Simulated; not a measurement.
**CH$_{7}$ClMgSi: density, localisation and related maps**

```xyz
11

Mg   -0.0658   -1.2674    0.2386
C    -0.1273   -0.9859    2.2884
Cl   -0.0240   -2.0742   -1.8207
H     0.0262    0.8373   -0.4086
Si    0.1293    1.4181   -1.7945
H    -0.0030   -1.9269    2.8325
H     0.6636   -0.3069    2.6216
H    -1.0811   -0.5502    2.6023
H    -1.0797    1.0400   -2.5550
H     0.1847    2.8870   -1.5871
H     1.3770    0.9294   -2.4175
```

The reactant side of a reaction path; geometry: PBE0-D4/def2-TZVP.

These are results of an electronic-structure code, RKS PBE0-D4/def2-TZVPP, not measurements.

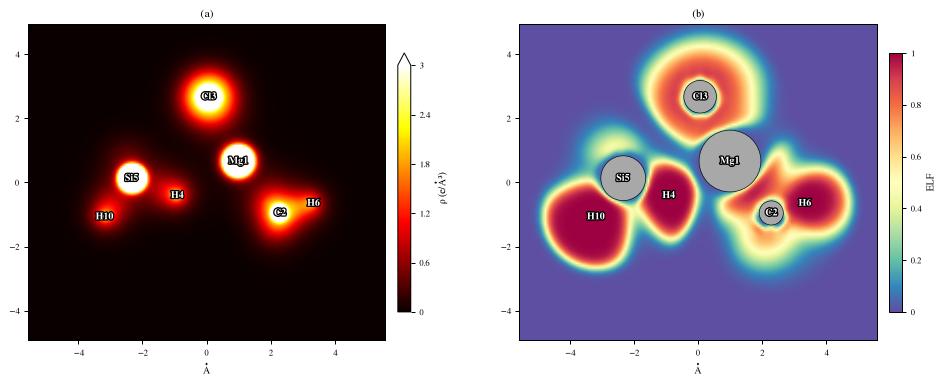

Figure 1. (a) total electron density; (b) ELF on the plane of atoms Cl3, Mg1 and H4. Grey discs cover the atomic cores in the ELF map.

Question: What do the fields say about this system?

Answer: Atoms in the plane: Mg, C, Cl, H and Si.
Mg1···H4 (2.20 Å): the density falls to about 0.09 e/Å³ on the way; the ELF climbs to about 1 towards the hydrogen.
C–Mg (2.07 Å): ρ is about 0.49 e/Å³ halfway; the ELF peaks at about 0.95 in the valence shell of C, 0.8 Å from its nucleus, and is about 0.70 at the midpoint.
Mg–Cl (2.21 Å): ρ is about 0.53 e/Å³ halfway; the ELF peaks at about 0.85 in the valence shell of Cl, 0.9 Å from its nucleus, and falls to about 0.10 next to Mg; a largely ionic contact.
C–H (1.09 Å): ρ at the midpoint is about 1.9 e/Å³; the ELF climbs to about 1 towards the hydrogen; a covalent bond by its length.
Si–H (1.51 Å): ρ is about 0.74 e/Å³ halfway; the ELF climbs to about 1 towards the hydrogen.

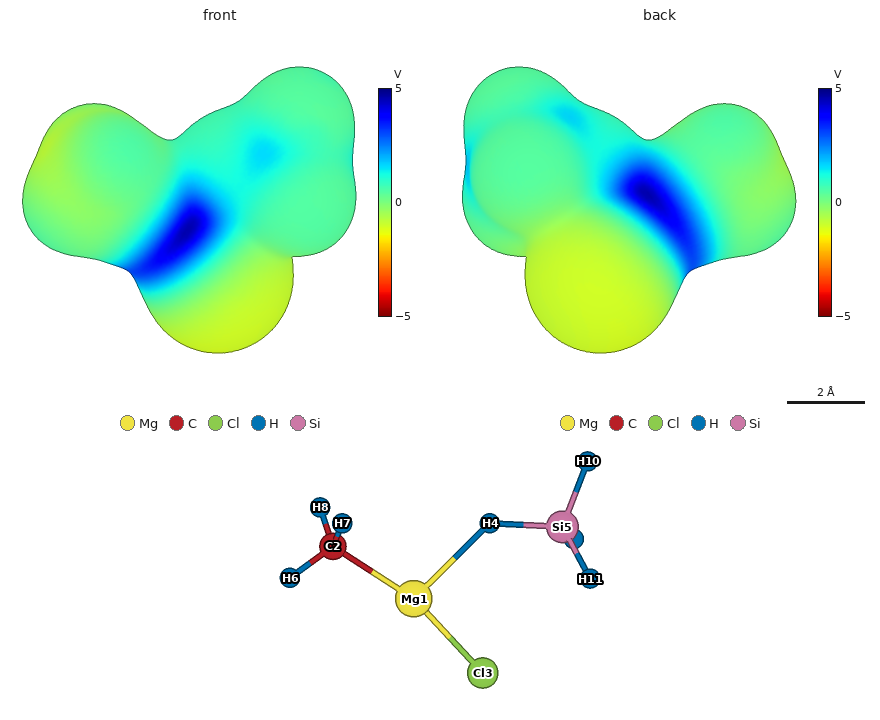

Figure 2. The electrostatic potential painted on the density surface at 0.002 e/bohr³, seen from the front and from behind; red is negative and blue positive. The bare structure is drawn below in the same view.

Question: Which sites attract a positive test charge, and which a negative one?

Answer: A positive charge is drawn to the negative regions and a negative charge to the positive ones. The most negative region (about −1.1 V, or −25 kcal/mol for a unit charge) lies over Cl3, the most positive (about +4.4 V, or +101 kcal/mol for a unit charge) over Mg1.

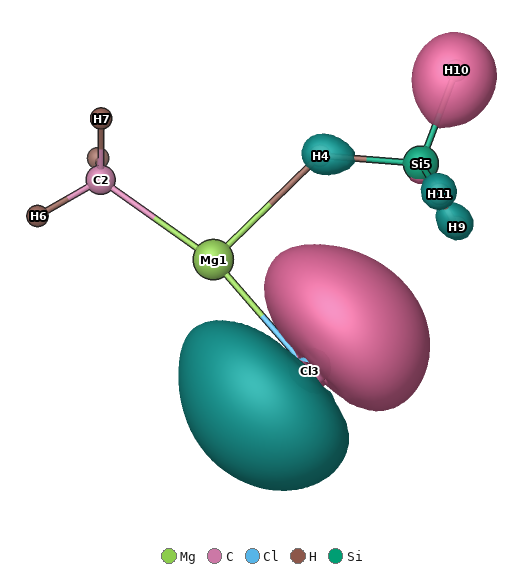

Figure 3. The HOMO−1 at ±0.08 Å⁻³ᐟ² (teal and pink are the two phases), seen at a tilt.

Question: What is the character of this orbital?

Answer: It lies mainly on Cl3 (about 85 %); largely a lone pair of Cl3. Its energy is −8.36 eV.

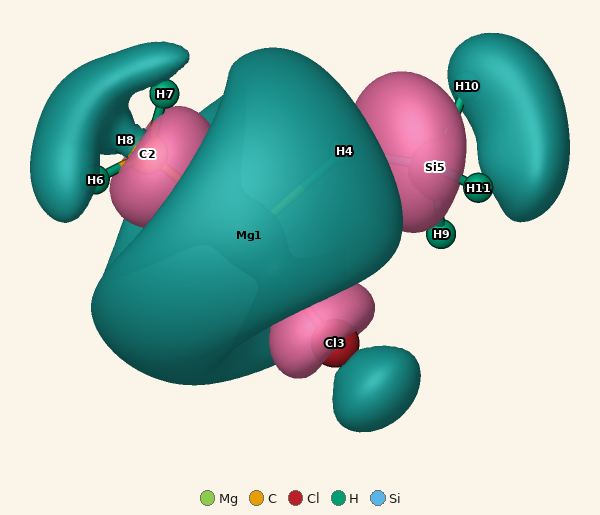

Figure 4. One frontier orbital at ±0.05 Å⁻³ᐟ² (teal and pink are the two phases), seen at a tilt.

Question: Which orbital is it: HOMO or LUMO?

Answer: The LUMO, at −0.73 eV. It lies mainly on Mg1 (about 50 %), Si5 (about 10 %), C2 (about 10 %) and Cl3 (about 10 %).

Time and hardware: the PBE0-D4/def2-TZVPP run behind this (11 atoms in its input) took 5.5 s on 4 threads of Intel Xeon at 2.5 GHz. Launch command: `dft run in.yaml --threads 4 --pin off --events-out ev --progress --plain --max-ram 9574MiB`. The host was shared, and the program was a development build.
